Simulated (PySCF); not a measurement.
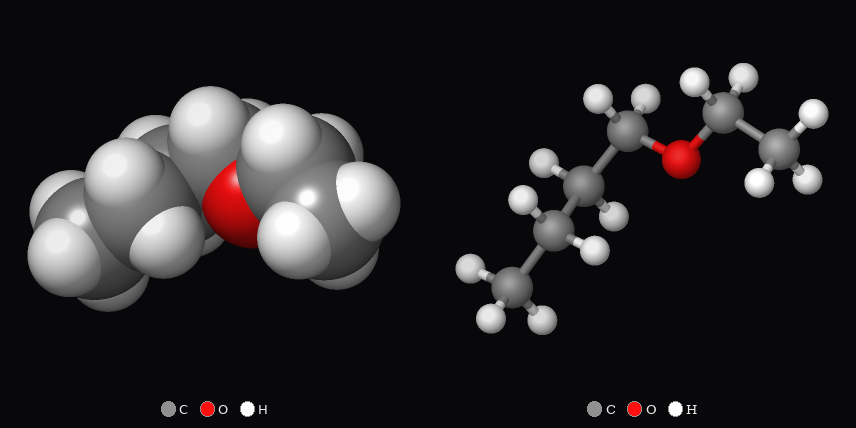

Both panels show the same species.

The computed structure is the end point of a PBE0-D3(BJ)/def2-SVP optimisation. No frequency run is at hand to confirm it as a minimum.

Describe the molecule.

The molecule is C6H14O. SMILES: `CCCCOCC`. It has no ring. Among its groups: ether. This geometry has C1 symmetry. Coordination: 6 C tetrahedral; 1 O bent.

The PBE0-D3(BJ)/def2-SVP geometry optimisation behind this (21 atoms in its input) took 41 s of wall time on one thread (processor not recorded).
